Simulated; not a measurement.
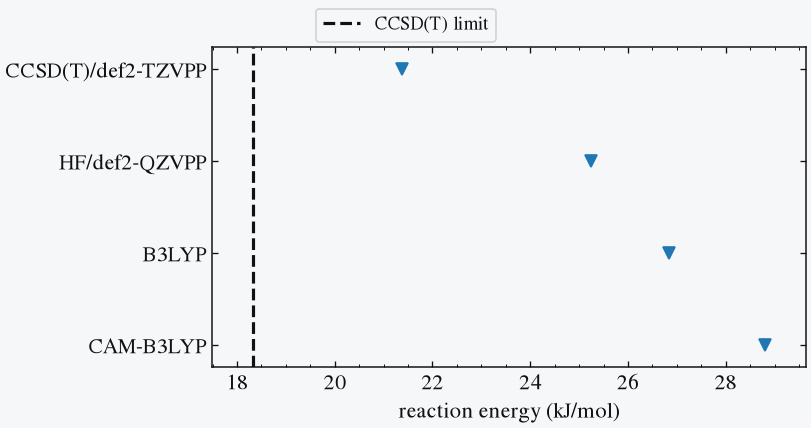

Electronic reaction energy of CH₃AlF₂S (C[S][Al]([F])[F]) + HCl (Cl) → CH₃AlClFS (C[S][Al]([F])[Cl]) + HF (F) (SMILES in brackets) at several levels (functionals in def2-TZVPP unless a basis is named), isolated molecules at PBE0-D4 triple-zeta geometries, minima by their frequencies, no zero-point or thermal terms. The line is frozen-core CCSD(T) at the basis limit (MP2 extrapolated from triple and quadruple zeta, plus CCSD(T) less MP2 in a smaller set). The distance of CCSD(T)/def2-TZVPP to the limit includes basis error.

Which level comes closest to the line (CCSD(T) limit), and which misses most?

Answer. Closest CCSD(T)/def2-TZVPP (21.4 kJ/mol), against 18.3 kJ/mol; farthest CAM-B3LYP (28.8 kJ/mol).

What range do the values span, the line included?

Answer. From 18.3 kJ/mol (CCSD(T) limit) to 28.8 kJ/mol (CAM-B3LYP).

Known limits of this run: one conformer of each flexible molecule.
